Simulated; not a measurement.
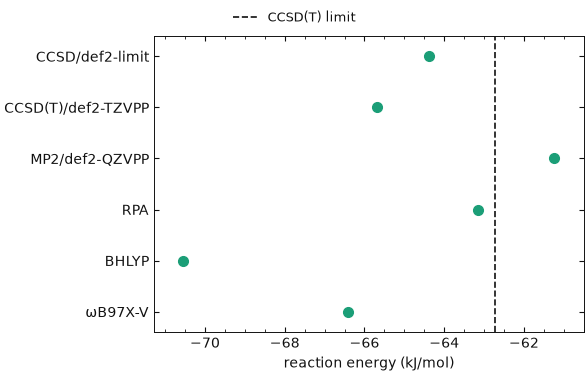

Electronic reaction energy of C₂H₇NZn (C[CH2][Zn][NH2]) + AlH₃S₂ ([SH][AlH][SH]) → C₂H₆Zn (C[CH2][ZnH]) + AlNH₄S₂ ([NH2][Al]([SH])[SH]) (SMILES in brackets) at several levels (functionals in def2-TZVPP unless a basis is named), isolated molecules at PBE0-D4 triple-zeta geometries, minima by their frequencies, no zero-point or thermal terms. The line is frozen-core CCSD(T) at the basis limit (MP2 extrapolated from triple and quadruple zeta, plus CCSD(T) less MP2 in a smaller set). Choice of cores on heavy atoms: Zn/Cu 3s3p. RPA holds a correlation term that converges slowly with the basis, so part of the distance to the limit is basis error. No dispersion term is added to BHLYP. The distance of CCSD(T)/def2-TZVPP and MP2/def2-QZVPP to the limit includes basis error.

### What range do the values span, the line included?

From −70.5 kJ/mol (BHLYP) to −61.2 kJ/mol (MP2/def2-QZVPP).

### Which level comes closest to the line (CCSD(T) limit), and which misses most?

Closest RPA (−63.1 kJ/mol), against −62.7 kJ/mol; farthest BHLYP (−70.5 kJ/mol).

Note: no scalar relativity up to krypton; one conformer of each flexible molecule.
